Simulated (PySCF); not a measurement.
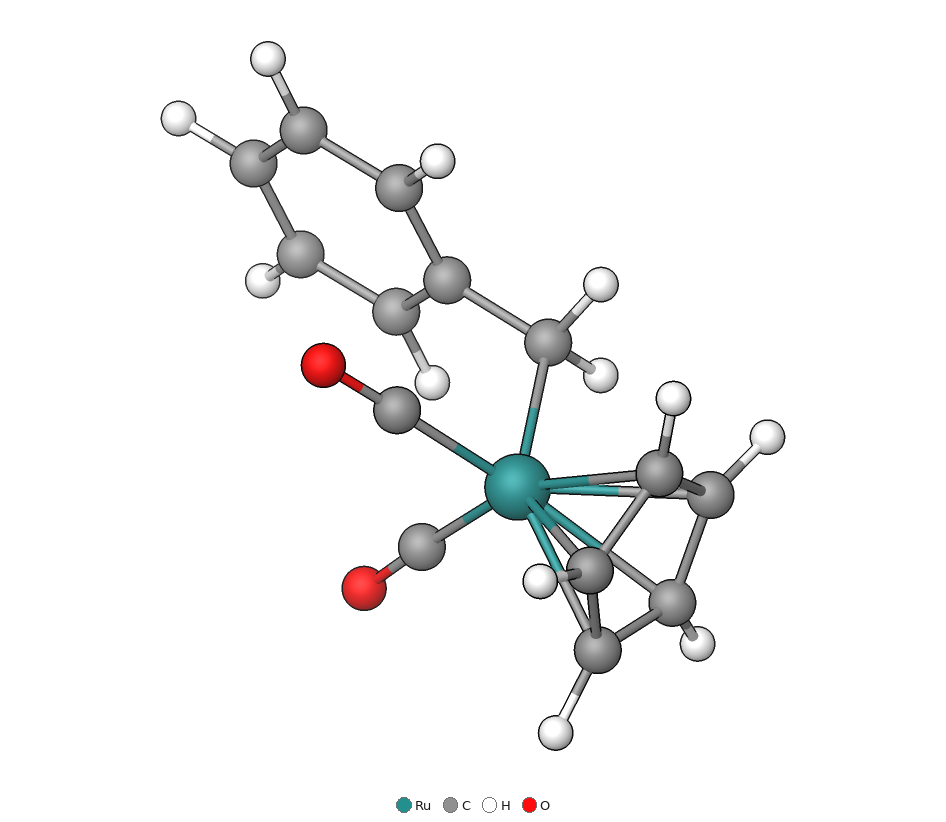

Charge 0, singlet. The computed structure is the end point of a PBE0-D3(BJ)/def2-SVP optimisation. No frequency run is at hand to confirm it as a minimum.

Question: Describe the coordination sphere.

Answer: Ru binds 8 atoms: 8 C at 1.85–2.27 Å.

Question: What are the formal oxidation state of the metal and its number of d electrons?

Answer: Ru(II), d⁶, counting the ligands as closed-shell ions or neutral donors.

Timing: the PBE0-D3(BJ)/def2-SVP geometry optimisation behind this (29 atoms in its input) took 11 min of wall time on 2 threads of Intel Xeon 6975P-C, with a peak memory of 3.2 GiB. The host was shared with other jobs.
